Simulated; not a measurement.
Molecular dynamics of CH5Cl2In (part 1 of 3)

- system: CH5Cl2In
- method: RKS B3LYP-D4/def2-SVP

It belongs to a series of runs on one base structure; here: dynamics from the highest image of the converged band. Figures and captions count atoms from 1; the log counts them from 0 in places.

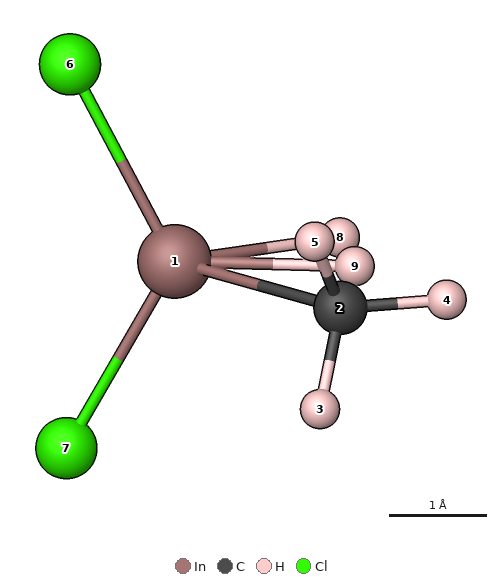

Figure 1. The starting structure (ball-and-stick view, seen at a tilt; atoms are numbered from 1 in the order of the input). Sticks mark near contacts.

**Results in brief**

| quantity | value |
| --- | --- |
| outcome | finished |
| mean temperature over the second half | 2057 K |
| trajectory | 200 steps, 100 fs |
| ensemble | nve |
| temperature in the input | 100.0 K |
| time step | 0.5 fs |
| potential energy (last step) | −31334.0234 eV |
| mean-field energy (last step) | −31333.8052 eV |
| largest force (length of the vector) (last step) | 3.279 eV/Å |
| hardware | 2 threads of AMD EPYC (Zen 5), 32 GiB of memory available, shared host |
| wall time | 4.2 min (CPU time 7.9 min) |
| peak memory | 0.26 GiB |

**Remarks**

So short a trajectory is not equilibrated.

**The input**
```yaml
crystal:
  periodic: [false, false, false]
  atoms:
    - { symbol: In, position_ang: [-0.087003, -0.405228, 0.023174] }
    - { symbol: C, position_ang: [-0.049664, -0.042876, 2.371127] }
    - { symbol: H, position_ang: [-1.02308, 0.437424, 2.55065] }
    - { symbol: H, position_ang: [0.095313, -0.792008, 3.174551] }
    - { symbol: H, position_ang: [0.776639, 0.67866, 2.462135] }
    - { symbol: Cl, position_ang: [1.892975, 0.28083, -1.028251] }
    - { symbol: Cl, position_ang: [-2.218403, -0.088595, -0.900074] }
    - { symbol: H, position_ang: [0.088562, -2.172143, 0.859744] }
    - { symbol: H, position_ang: [0.052464, -1.363365, 1.616545] }
basis:
  gaussian: { orbitals: def2-SVP }
hamiltonian:
  xc: b3lyp
  dispersion: d4
md:
  timestep: 0.5
  n_steps: 200
  ensemble: nve
  temperature: 100.0
  initial_velocities: maxwell_boltzmann
  seed: 11344
```

Run as:
```bash
dft run input.yaml --threads 2 --pin off --max-ram 3072MiB --backend cpu --events-out ev --progress --plain --runs-dir out
```

**Log**
```
Engine: dft, x86_64-unknown-linux-gnu
Functional definition: B3LYP
  parameter a0 = 0.2
  parameter ax = 0.72
  parameter ac = 0.81
  exchange = (1 - a0 - ax)*slater_x + ax*b88_x + a0*exact_x
  correlation = (1 - ac)*vwn_rpa_c + ac*lyp_c
1142 factors; integrals over basis functions are off by at most 3.8e-4 eV
mean field evaluation 1: about -31325.1584 eV, gradient 5.0e1 eV
mean field evaluation 2: about -31317.6864 eV, gradient 6.8e1 eV
mean field evaluation 4: about -31331.6350 eV, gradient 2.4e0 eV
mean field evaluation 8: about -31331.6629 eV, gradient 3.0e-2 eV
mean field evaluation 16: about -31331.6629 eV, gradient 2.5e-5 eV
mean field -31331.66290984 eV, -1151.4173745727 hartree, gradient 2.5e-5 eV, S^2 0.000000; 0 other end points of the search recorded, 0 dependent functions left out
the calculation of the forces begins
reference -31331.66318481 eV, -1151.4173846778 hartree; 33, 33 occupied and 68, 68 virtual orbitals, 1142 factors
md step     0: t =     0.00 fs  T =   100.0 K  F+E_penalty+E_count = -31331.98575144 eV  E_kin = 0.090482 eV  conserved = -31331.89526944 eV  (26 SCF iters)
these checks for a lower state are left out or cut short: starts, cluster_reference, orbital_swaps, neighbouring_geometries, increment
1142 factors; integrals over basis functions are off by at most 3.8e-4 eV
mean field -31331.66216613 eV, -1151.4173472418 hartree, gradient 1.4e-5 eV, S^2 0.000000; 0 other end points of the search recorded, 0 dependent functions left out
the calculation of the forces begins
reference -31331.66244107 eV, -1151.4173573459 hartree; 33, 33 occupied and 68, 68 virtual orbitals, 1142 factors
md step     1: t =     0.50 fs  T =    99.2 K  F+E_penalty+E_count = -31331.98504819 eV  E_kin = 0.089789 eV  conserved = -31331.89525899 eV  (24 SCF iters)
[... from here on the SCF iterations and repeated set-up lines of each step are left out, up to the last step ...]
md step     2: t =     1.00 fs  T =    97.0 K  F+E_penalty+E_count = -31331.98296792 eV  E_kin = 0.087738 eV  conserved = -31331.89522956 eV  (24 SCF iters)
md step     3: t =     1.50 fs  T =    93.7 K  F+E_penalty+E_count = -31331.97997753 eV  E_kin = 0.084788 eV  conserved = -31331.89518955 eV  (23 SCF iters)
md step     4: t =     2.00 fs  T =    90.1 K  F+E_penalty+E_count = -31331.97670578 eV  E_kin = 0.081555 eV  conserved = -31331.89515122 eV  (25 SCF iters)
md step     5: t =     2.50 fs  T =    86.9 K  F+E_penalty+E_count = -31331.97375168 eV  E_kin = 0.078625 eV  conserved = -31331.89512629 eV  (25 SCF iters)
md step     6: t =     3.00 fs  T =    84.4 K  F+E_penalty+E_count = -31331.97150827 eV  E_kin = 0.076388 eV  conserved = -31331.89512020 eV  (24 SCF iters)
md step     7: t =     3.50 fs  T =    82.8 K  F+E_penalty+E_count = -31331.97007631 eV  E_kin = 0.074946 eV  conserved = -31331.89513048 eV  (24 SCF iters)
md step     8: t =     4.00 fs  T =    82.0 K  F+E_penalty+E_count = -31331.96930217 eV  E_kin = 0.074155 eV  conserved = -31331.89514765 eV  (24 SCF iters)
md step     9: t =     4.50 fs  T =    81.5 K  F+E_penalty+E_count = -31331.96892417 eV  E_kin = 0.073765 eV  conserved = -31331.89515913 eV  (24 SCF iters)
md step    10: t =     5.00 fs  T =    81.4 K  F+E_penalty+E_count = -31331.96876697 eV  E_kin = 0.073613 eV  conserved = -31331.89515415 eV  (25 SCF iters)
md step    11: t =     5.50 fs  T =    81.5 K  F+E_penalty+E_count = -31331.96891150 eV  E_kin = 0.073785 eV  conserved = -31331.89512674 eV  (25 SCF iters)
md step    12: t =     6.00 fs  T =    82.6 K  F+E_penalty+E_count = -31331.96979085 eV  E_kin = 0.074714 eV  conserved = -31331.89507640 eV  (25 SCF iters)
md step    13: t =     6.50 fs  T =    85.3 K  F+E_penalty+E_count = -31331.97220092 eV  E_kin = 0.077194 eV  conserved = -31331.89500671 eV  (24 SCF iters)
md step    14: t =     7.00 fs  T =    91.0 K  F+E_penalty+E_count = -31331.97724970 eV  E_kin = 0.082328 eV  conserved = -31331.89492199 eV  (25 SCF iters)
md step    15: t =     7.50 fs  T =   101.1 K  F+E_penalty+E_count = -31331.98629104 eV  E_kin = 0.091466 eV  conserved = -31331.89482468 eV  (25 SCF iters)
md step    16: t =     8.00 fs  T =   117.3 K  F+E_penalty+E_count = -31332.00088861 eV  E_kin = 0.106176 eV  conserved = -31331.89471289 eV  (25 SCF iters)
md step    17: t =     8.50 fs  T =   141.8 K  F+E_penalty+E_count = -31332.02284637 eV  E_kin = 0.128265 eV  conserved = -31331.89458119 eV  (29 SCF iters)
md step    18: t =     9.00 fs  T =   176.7 K  F+E_penalty+E_count = -31332.05431072 eV  E_kin = 0.159890 eV  conserved = -31331.89442079 eV  (30 SCF iters)
md step    19: t =     9.50 fs  T =   225.1 K  F+E_penalty+E_count = -31332.09792142 eV  E_kin = 0.203694 eV  conserved = -31331.89422782 eV  (30 SCF iters)
md step    20: t =    10.00 fs  T =   290.5 K  F+E_penalty+E_count = -31332.15690997 eV  E_kin = 0.262895 eV  conserved = -31331.89401503 eV  (27 SCF iters)
md step    21: t =    10.50 fs  T =   377.0 K  F+E_penalty+E_count = -31332.23495375 eV  E_kin = 0.341117 eV  conserved = -31331.89383633 eV  (30 SCF iters, 3 dispersion substeps)
md step    22: t =    11.00 fs  T =   488.1 K  F+E_penalty+E_count = -31332.33543439 eV  E_kin = 0.441610 eV  conserved = -31331.89382411 eV  (29 SCF iters, 3 dispersion substeps)
md step    23: t =    11.50 fs  T =   624.8 K  F+E_penalty+E_count = -31332.45958577 eV  E_kin = 0.565360 eV  conserved = -31331.89422624 eV  (28 SCF iters, 3 dispersion substeps)
md step    24: t =    12.00 fs  T =   782.0 K  F+E_penalty+E_count = -31332.60300586 eV  E_kin = 0.707588 eV  conserved = -31331.89541814 eV  (28 SCF iters, 3 dispersion substeps)
md step    25: t =    12.50 fs  T =   942.5 K  F+E_penalty+E_count = -31332.75053718 eV  E_kin = 0.852751 eV  conserved = -31331.89778652 eV  (28 SCF iters, 3 dispersion substeps)
md step    26: t =    13.00 fs  T =  1072.2 K  F+E_penalty+E_count = -31332.87151154 eV  E_kin = 0.970183 eV  conserved = -31331.90132807 eV  (28 SCF iters, 3 dispersion substeps)
md step    27: t =    13.50 fs  T =  1123.8 K  F+E_penalty+E_count = -31332.92164873 eV  E_kin = 1.016810 eV  conserved = -31331.90483863 eV  (28 SCF iters, 3 dispersion substeps)
md step    28: t =    14.00 fs  T =  1058.7 K  F+E_penalty+E_count = -31332.86313532 eV  E_kin = 0.957898 eV  conserved = -31331.90523771 eV  (28 SCF iters, 3 dispersion substeps)
md step    29: t =    14.50 fs  T =   895.3 K  F+E_penalty+E_count = -31332.70944510 eV  E_kin = 0.810096 eV  conserved = -31331.89934912 eV  (30 SCF iters, 3 dispersion substeps)
md step    30: t =    15.00 fs  T =   744.3 K  F+E_penalty+E_count = -31332.56337561 eV  E_kin = 0.673451 eV  conserved = -31331.88992419 eV  (30 SCF iters, 3 dispersion substeps)
md step    31: t =    15.50 fs  T =   751.6 K  F+E_penalty+E_count = -31332.56712857 eV  E_kin = 0.680051 eV  conserved = -31331.88707777 eV  (28 SCF iters, 3 dispersion substeps)
md step    32: t =    16.00 fs  T =   958.1 K  F+E_penalty+E_count = -31332.76160762 eV  E_kin = 0.866952 eV  conserved = -31331.89465568 eV  (28 SCF iters, 3 dispersion substeps)
md step    33: t =    16.50 fs  T =  1251.3 K  F+E_penalty+E_count = -31333.03592050 eV  E_kin = 1.132189 eV  conserved = -31331.90373182 eV  (29 SCF iters, 3 dispersion substeps)
md step    34: t =    17.00 fs  T =  1481.1 K  F+E_penalty+E_count = -31333.24698565 eV  E_kin = 1.340171 eV  conserved = -31331.90681470 eV  (28 SCF iters, 3 dispersion substeps)
md step    35: t =    17.50 fs  T =  1576.4 K  F+E_penalty+E_count = -31333.33110777 eV  E_kin = 1.426364 eV  conserved = -31331.90474353 eV  (27 SCF iters, 3 dispersion substeps)
md step    36: t =    18.00 fs  T =  1549.9 K  F+E_penalty+E_count = -31333.30347465 eV  E_kin = 1.402410 eV  conserved = -31331.90106461 eV  (27 SCF iters, 3 dispersion substeps)
md step    37: t =    18.50 fs  T =  1450.5 K  F+E_penalty+E_count = -31333.21030478 eV  E_kin = 1.312418 eV  conserved = -31331.89788658 eV  (27 SCF iters, 3 dispersion substeps)
md step    38: t =    19.00 fs  T =  1326.2 K  F+E_penalty+E_count = -31333.09574759 eV  E_kin = 1.200002 eV  conserved = -31331.89574509 eV  (27 SCF iters, 3 dispersion substeps)
md step    39: t =    19.50 fs  T =  1212.0 K  F+E_penalty+E_count = -31332.99116399 eV  E_kin = 1.096668 eV  conserved = -31331.89449612 eV  (27 SCF iters, 3 dispersion substeps)
md step    40: t =    20.00 fs  T =  1129.2 K  F+E_penalty+E_count = -31332.91554871 eV  E_kin = 1.021681 eV  conserved = -31331.89386738 eV  (25 SCF iters, 3 dispersion substeps)
md step    41: t =    20.50 fs  T =  1088.8 K  F+E_penalty+E_count = -31332.87879212 eV  E_kin = 0.985150 eV  conserved = -31331.89364206 eV  (27 SCF iters, 3 dispersion substeps)
md step    42: t =    21.00 fs  T =  1095.1 K  F+E_penalty+E_count = -31332.88459319 eV  E_kin = 0.990909 eV  conserved = -31331.89368445 eV  (29 SCF iters, 3 dispersion substeps)
md step    43: t =    21.50 fs  T =  1147.7 K  F+E_penalty+E_count = -31332.93238336 eV  E_kin = 1.038460 eV  conserved = -31331.89392360 eV  (28 SCF iters, 3 dispersion substeps)
md step    44: t =    22.00 fs  T =  1242.3 K  F+E_penalty+E_count = -31333.01836606 eV  E_kin = 1.124022 eV  conserved = -31331.89434389 eV  (28 SCF iters, 3 dispersion substeps)
md step    45: t =    22.50 fs  T =  1371.3 K  F+E_penalty+E_count = -31333.13577717 eV  E_kin = 1.240792 eV  conserved = -31331.89498493 eV  (27 SCF iters, 3 dispersion substeps)
md step    46: t =    23.00 fs  T =  1523.4 K  F+E_penalty+E_count = -31333.27436627 eV  E_kin = 1.378422 eV  conserved = -31331.89594464 eV  (28 SCF iters, 3 dispersion substeps)
md step    47: t =    23.50 fs  T =  1681.8 K  F+E_penalty+E_count = -31333.41911437 eV  E_kin = 1.521753 eV  conserved = -31331.89736113 eV  (28 SCF iters, 3 dispersion substeps)
md step    48: t =    24.00 fs  T =  1822.7 K  F+E_penalty+E_count = -31333.54856540 eV  E_kin = 1.649237 eV  conserved = -31331.89932854 eV  (28 SCF iters, 3 dispersion substeps)
md step    49: t =    24.50 fs  T =  1914.8 K  F+E_penalty+E_count = -31333.63420956 eV  E_kin = 1.732550 eV  conserved = -31331.90165972 eV  (29 SCF iters, 3 dispersion substeps)
md step    50: t =    25.00 fs  T =  1924.2 K  F+E_penalty+E_count = -31333.64450240 eV  E_kin = 1.741023 eV  conserved = -31331.90347972 eV  (28 SCF iters, 3 dispersion substeps)
md step    51: t =    25.50 fs  T =  1830.3 K  F+E_penalty+E_count = -31333.55906052 eV  E_kin = 1.656061 eV  conserved = -31331.90299918 eV  (29 SCF iters, 3 dispersion substeps)
md step    52: t =    26.00 fs  T =  1653.0 K  F+E_penalty+E_count = -31333.39435222 eV  E_kin = 1.495702 eV  conserved = -31331.89865070 eV  (28 SCF iters, 3 dispersion substeps)
md step    53: t =    26.50 fs  T =  1469.8 K  F+E_penalty+E_count = -31333.22201509 eV  E_kin = 1.329871 eV  conserved = -31331.89214382 eV  (28 SCF iters, 3 dispersion substeps)
md step    54: t =    27.00 fs  T =  1381.6 K  F+E_penalty+E_count = -31333.13924099 eV  E_kin = 1.250125 eV  conserved = -31331.88911556 eV  (29 SCF iters, 3 dispersion substeps)
md step    55: t =    27.50 fs  T =  1433.6 K  F+E_penalty+E_count = -31333.18978629 eV  E_kin = 1.297134 eV  conserved = -31331.89265183 eV  (28 SCF iters, 3 dispersion substeps)
md step    56: t =    28.00 fs  T =  1573.8 K  F+E_penalty+E_count = -31333.32276997 eV  E_kin = 1.424017 eV  conserved = -31331.89875338 eV  (29 SCF iters, 3 dispersion substeps)
md step    57: t =    28.50 fs  T =  1706.3 K  F+E_penalty+E_count = -31333.44607706 eV  E_kin = 1.543849 eV  conserved = -31331.90222773 eV  (28 SCF iters, 3 dispersion substeps)
md step    58: t =    29.00 fs  T =  1766.4 K  F+E_penalty+E_count = -31333.50038518 eV  E_kin = 1.598274 eV  conserved = -31331.90211074 eV  (26 SCF iters, 3 dispersion substeps)
md step    59: t =    29.50 fs  T =  1744.5 K  F+E_penalty+E_count = -31333.47855701 eV  E_kin = 1.578423 eV  conserved = -31331.90013399 eV  (29 SCF iters, 3 dispersion substeps)
md step    60: t =    30.00 fs  T =  1664.7 K  F+E_penalty+E_count = -31333.40414009 eV  E_kin = 1.506218 eV  conserved = -31331.89792221 eV  (30 SCF iters, 3 dispersion substeps)
md step    61: t =    30.50 fs  T =  1559.8 K  F+E_penalty+E_count = -31333.30754042 eV  E_kin = 1.411357 eV  conserved = -31331.89618366 eV  (30 SCF iters, 3 dispersion substeps)
md step    62: t =    31.00 fs  T =  1457.9 K  F+E_penalty+E_count = -31333.21417954 eV  E_kin = 1.319157 eV  conserved = -31331.89502270 eV  (23 SCF iters, 3 dispersion substeps)
md step    63: t =    31.50 fs  T =  1378.7 K  F+E_penalty+E_count = -31333.14175968 eV  E_kin = 1.247435 eV  conserved = -31331.89432504 eV  (24 SCF iters, 3 dispersion substeps)
md step    64: t =    32.00 fs  T =  1334.3 K  F+E_penalty+E_count = -31333.10125663 eV  E_kin = 1.207300 eV  conserved = -31331.89395614 eV  (24 SCF iters, 3 dispersion substeps)
md step    65: t =    32.50 fs  T =  1331.5 K  F+E_penalty+E_count = -31333.09858819 eV  E_kin = 1.204761 eV  conserved = -31331.89382702 eV  (24 SCF iters, 3 dispersion substeps)
md step    66: t =    33.00 fs  T =  1372.6 K  F+E_penalty+E_count = -31333.13587874 eV  E_kin = 1.241971 eV  conserved = -31331.89390823 eV  (30 SCF iters, 3 dispersion substeps)
md step    67: t =    33.50 fs  T =  1456.3 K  F+E_penalty+E_count = -31333.21193740 eV  E_kin = 1.317703 eV  conserved = -31331.89423484 eV  (30 SCF iters, 3 dispersion substeps)
md step    68: t =    34.00 fs  T =  1576.9 K  F+E_penalty+E_count = -31333.32171690 eV  E_kin = 1.426813 eV  conserved = -31331.89490366 eV  (30 SCF iters, 3 dispersion substeps)
md step    69: t =    34.50 fs  T =  1722.8 K  F+E_penalty+E_count = -31333.45484589 eV  E_kin = 1.558783 eV  conserved = -31331.89606248 eV  (29 SCF iters, 3 dispersion substeps)
md step    70: t =    35.00 fs  T =  1874.2 K  F+E_penalty+E_count = -31333.59364109 eV  E_kin = 1.695778 eV  conserved = -31331.89786289 eV  (30 SCF iters, 3 dispersion substeps)
md step    71: t =    35.50 fs  T =  2001.7 K  F+E_penalty+E_count = -31333.71145394 eV  E_kin = 1.811134 eV  conserved = -31331.90031979 eV  (29 SCF iters, 3 dispersion substeps)
md step    72: t =    36.00 fs  T =  2067.5 K  F+E_penalty+E_count = -31333.77365484 eV  E_kin = 1.870692 eV  conserved = -31331.90296250 eV  (30 SCF iters, 3 dispersion substeps)
md step    73: t =    36.50 fs  T =  2035.8 K  F+E_penalty+E_count = -31333.74638570 eV  E_kin = 1.842042 eV  conserved = -31331.90434333 eV  (30 SCF iters, 3 dispersion substeps)
md step    74: t =    37.00 fs  T =  1897.6 K  F+E_penalty+E_count = -31333.61917652 eV  E_kin = 1.716998 eV  conserved = -31331.90217816 eV  (30 SCF iters, 3 dispersion substeps)
md step    75: t =    37.50 fs  T =  1702.6 K  F+E_penalty+E_count = -31333.43622381 eV  E_kin = 1.540524 eV  conserved = -31331.89569947 eV  (29 SCF iters, 3 dispersion substeps)
md step    76: t =    38.00 fs  T =  1560.0 K  F+E_penalty+E_count = -31333.30070605 eV  E_kin = 1.411559 eV  conserved = -31331.88914716 eV  (30 SCF iters, 3 dispersion substeps)
md step    77: t =    38.50 fs  T =  1570.0 K  F+E_penalty+E_count = -31333.30966810 eV  E_kin = 1.420585 eV  conserved = -31331.88908302 eV  (27 SCF iters, 3 dispersion substeps)
md step    78: t =    39.00 fs  T =  1733.6 K  F+E_penalty+E_count = -31333.46396921 eV  E_kin = 1.568592 eV  conserved = -31331.89537758 eV  (24 SCF iters, 3 dispersion substeps)
md step    79: t =    39.50 fs  T =  1954.6 K  F+E_penalty+E_count = -31333.67003489 eV  E_kin = 1.768552 eV  conserved = -31331.90148300 eV  (29 SCF iters, 3 dispersion substeps)
md step    80: t =    40.00 fs  T =  2129.1 K  F+E_penalty+E_count = -31333.82989921 eV  E_kin = 1.926455 eV  conserved = -31331.90344422 eV  (29 SCF iters, 3 dispersion substeps)
md step    81: t =    40.50 fs  T =  2210.7 K  F+E_penalty+E_count = -31333.90248652 eV  E_kin = 2.000310 eV  conserved = -31331.90217674 eV  (30 SCF iters, 3 dispersion substeps)
md step    82: t =    41.00 fs  T =  2207.2 K  F+E_penalty+E_count = -31333.89698774 eV  E_kin = 1.997095 eV  conserved = -31331.89989302 eV  (30 SCF iters, 3 dispersion substeps)
md step    83: t =    41.50 fs  T =  2149.0 K  F+E_penalty+E_count = -31333.84235610 eV  E_kin = 1.944462 eV  conserved = -31331.89789366 eV  (29 SCF iters, 3 dispersion substeps)
md step    84: t =    42.00 fs  T =  2067.0 K  F+E_penalty+E_count = -31333.76677610 eV  E_kin = 1.870254 eV  conserved = -31331.89652237 eV  (29 SCF iters, 3 dispersion substeps)
```
